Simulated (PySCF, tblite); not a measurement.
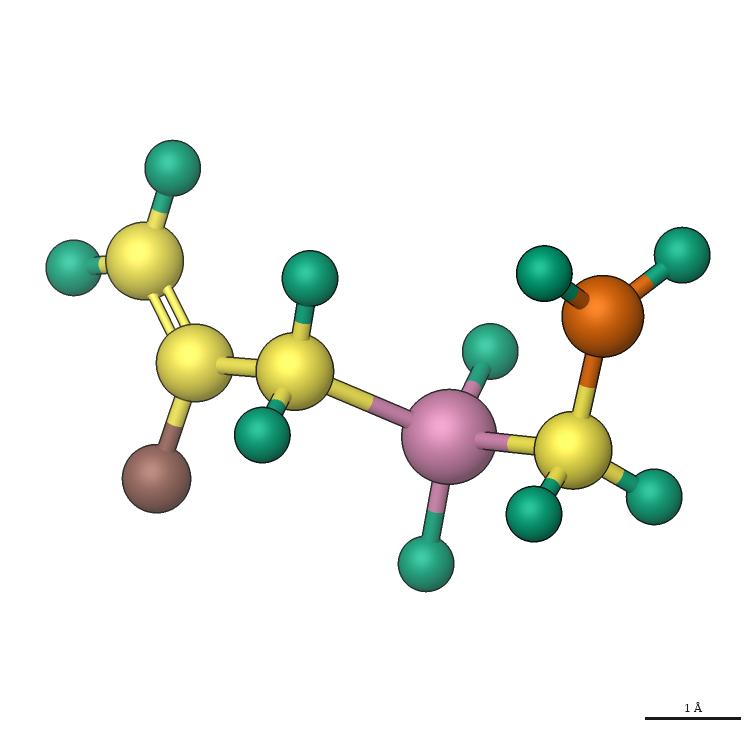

Ball-and-stick drawing of a structure. Double and triple bonds are drawn as two and three sticks. Colours: boron orange, carbon yellow, silicon pink, fluorine brown, hydrogen teal.

The geometry was computed by an optimisation with GFN2-xTB. A GFN2-xTB frequency run at this geometry shows a minimum.

Identify the structure.

Formula C4H10BFSi. SMILES: `BC[SiH2]CC(=C)F`. It has no ring. Among its groups: alkene, C–F bond, Si–H bond, B–H bond. This geometry has C1 symmetry. Coordination: 1 B trigonal planar; 2 C tetrahedral; 1 Si tetrahedral; 2 C trigonal planar.

More results for the same structure follow; atom numbers are the same in all pictures, views and colours differ.

### Polarisability

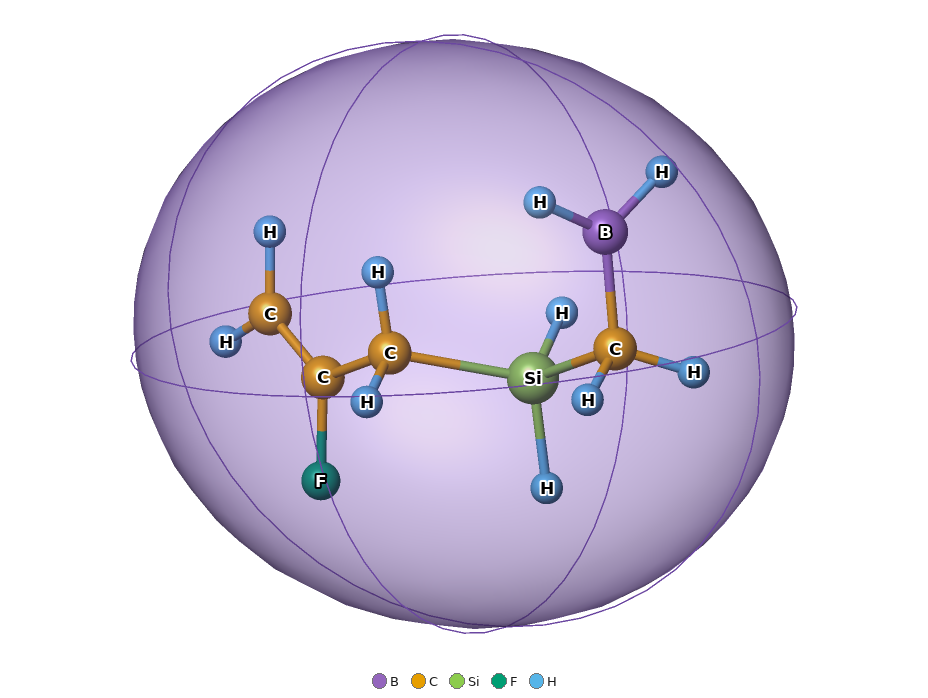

The ellipsoid shows the static dipole polarisability: its half-axes are proportional to the principal values. A GFN2-xTB frequency run at this geometry shows a minimum. Level of theory: CAM-B3LYP/def2-SVPD (PySCF 2.14.0).

**Give the principal values, the mean and the anisotropy.**

Principal values 75.3, 87.4, 108.6 bohr³; mean 90.4 bohr³ (13.40 Å³); anisotropy 29.2 bohr³, so the longest axis is 1.44 times the shortest.

### Charges

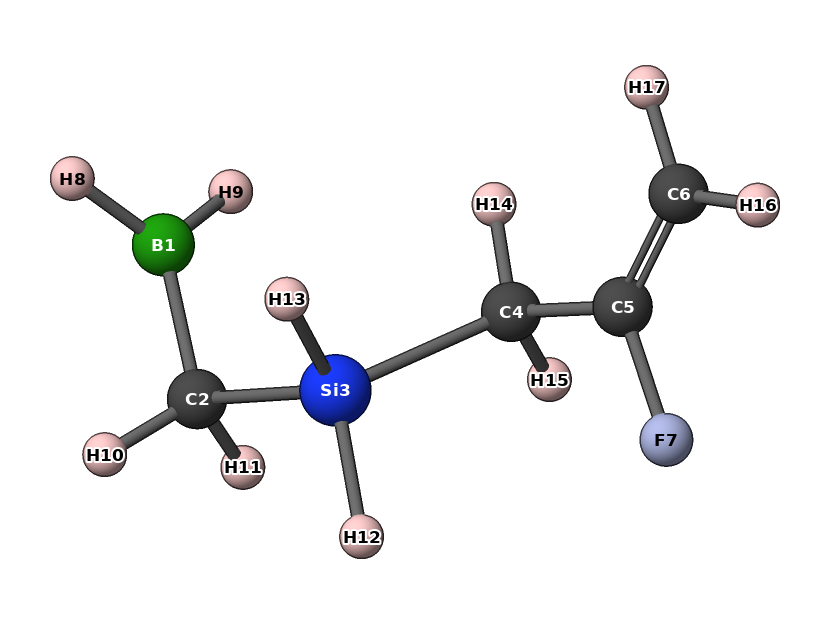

The questions are on Hirshfeld charges. A GFN2-xTB frequency run at this geometry shows a minimum. Method: PBE0/pcSseg-1, gas phase (PySCF 2.14.0).

Give the Hirshfeld charges atom by atom.

```json
{"atom": "B1", "value (e)": "0.14"}
{"atom": "C2", "value (e)": "−0.22"}
{"atom": "Si3", "value (e)": "0.36"}
{"atom": "C4", "value (e)": "−0.16"}
{"atom": "C5", "value (e)": "0.09"}
{"atom": "C6", "value (e)": "−0.15"}
{"atom": "F7", "value (e)": "−0.09"}
{"atom": "H8", "value (e)": "−0.06"}
{"atom": "H9", "value (e)": "−0.06"}
{"atom": "H10", "value (e)": "0.05"}
{"atom": "H11", "value (e)": "0.05"}
{"atom": "H12", "value (e)": "−0.07"}
{"atom": "H13", "value (e)": "−0.08"}
{"atom": "H14", "value (e)": "0.05"}
{"atom": "H15", "value (e)": "0.05"}
{"atom": "H16", "value (e)": "0.05"}
{"atom": "H17", "value (e)": "0.05"}
```

### NMR shielding

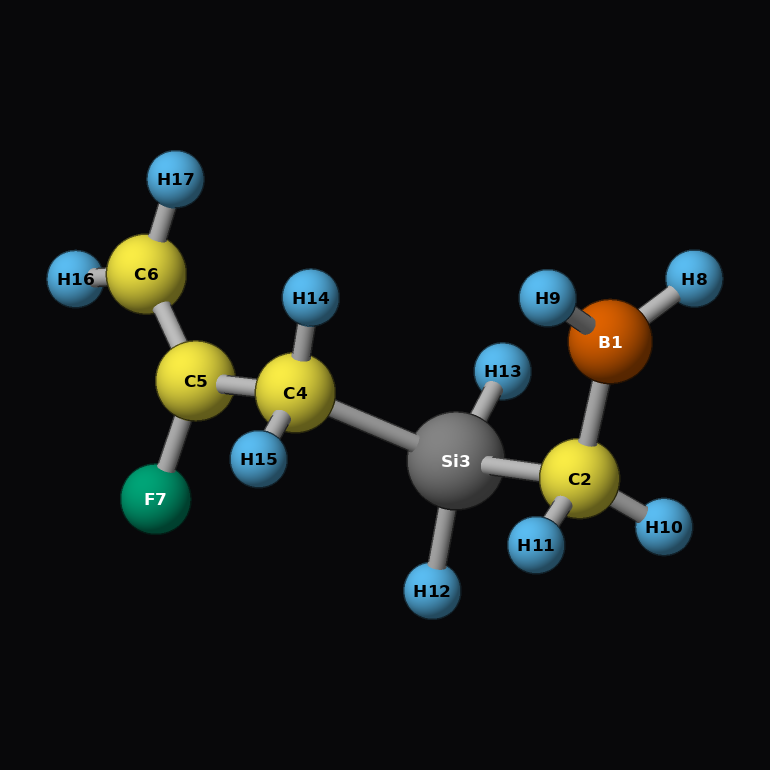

A GFN2-xTB frequency run at this geometry shows a minimum. Method: GIAO PBE0/pcSseg-1 NMR shielding, non-relativistic, gas phase (PySCF 2.14.0). Principal shieldings σ11 ≤ σ22 ≤ σ33, span Ω = σ33 − σ11, skew κ = 3(σiso − σ22)/Ω.

Give the shielding tensors of the B atoms.

```tsv
atom	σ11	σ22	σ33	σiso	Ω	κ
B1	−67.4	−22.6	135.5	15.2	202.8	0.56
```

Shieldings and span in ppm.

### Excitation

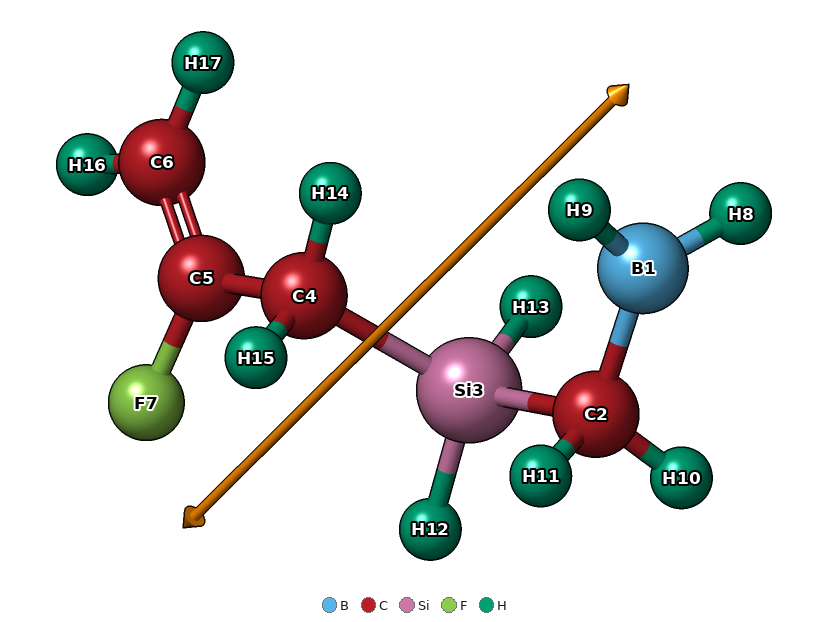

The double arrow shows the direction of the transition dipole to excited singlet state 3 (its length means nothing). A GFN2-xTB frequency run at this geometry shows a minimum. Properties computed with TDDFT CAM-B3LYP/def2-SVPD, vertical, gas phase, core orbitals frozen in the response (PySCF 2.14.0).

**Where does the transition lie, and how strong is it?**

6.10 eV (203 nm), oscillator strength 0.027, mainly HOMO−1 → LUMO (weight 0.75); transition dipole 1.08 D.

The geometry is semi-empirical. Around B, Si such bond lengths and angles can be off by a tenth of an ångström or more and by several degrees, and values that hang on the shape move with them.

Wall-clock times with 17 atoms in the input: PBE0/pcSseg-1 NMR shielding in PySCF, 34 s; TDDFT CAM-B3LYP/def2-SVPD in PySCF, 65 s. They ran on one thread of Arm Neoverse V1. The times give a sense of scale, and aren't a controlled comparison. The hosts were shared with other jobs, which can slow a run.
